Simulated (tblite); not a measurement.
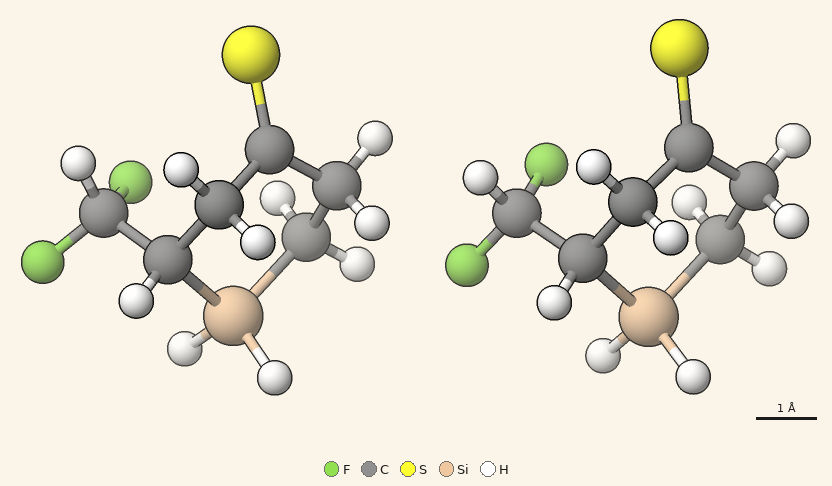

Two geometries of C₆H₁₀F₂SSi, drawn at one scale. One is the start of a relaxation, the other its converged end. The picture is a ball-and-stick view, seen from a free direction.

Level of theory: GFN2-xTB geometry optimisation, gas phase in tblite. 

### Which of the two is the end point?

The left one is the relaxed one. After 67 geometry steps the energy has fallen by 4.15 kcal/mol. The largest move after the best rigid fit is that of an F atom, 0.37 Å. Largest moves by element: F 0.37 Å, H 0.35 Å, S 0.28 Å, C 0.07 Å, Si 0.04 Å. Some distances before and after: C–S 1.680 → 1.624 Å, C–C 1.526 → 1.496 Å, H–Si 1.481 → 1.458 Å, C–Si 1.879 → 1.901 Å. Among the angles between lasting bonds that change: Si–C–H 105.8° → 111.1°, C–Si–H 113.4° → 110.6°, H–C–H 105.9° → 108.3°.

Run time: a run of the GFN2-xTB geometry optimisation behind this (20 atoms in its input) took 1.3 s of wall time on one thread of Intel Xeon, with a peak memory of 0.18 GiB. The host was shared, so the time is rough.
